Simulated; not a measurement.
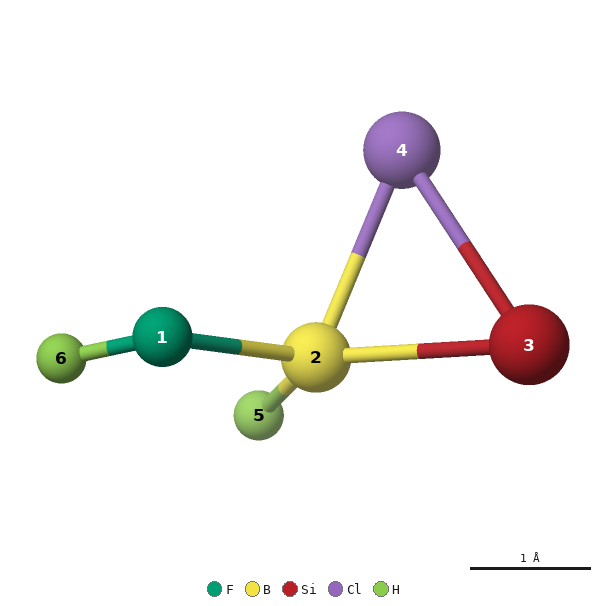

Orthographic view with a scale bar. State: charge +1, singlet. Computed geometry: PBE0-D4/def2-TZVP optimisation. No frequency run is at hand to confirm it as a minimum.

Give an XYZ file in the frame of the picture: x to the right, y up, z towards the viewer, origin at the mean of the atomic positions.

```xyz
6
BClFH2Si
F   -1.05  -0.08   0.80
B    0.23  -0.25  -0.25
Si   2.01  -0.15   0.69
Cl   0.95   1.48  -0.44
H   -0.25  -0.74  -1.22
H   -1.90  -0.26   0.43
```

Run time: the PBE0-D4/def2-TZVP run behind this (6 atoms in its input) took 33 s on 2 threads of Arm Neoverse N1. The host was shared with other jobs. The program was a development build.
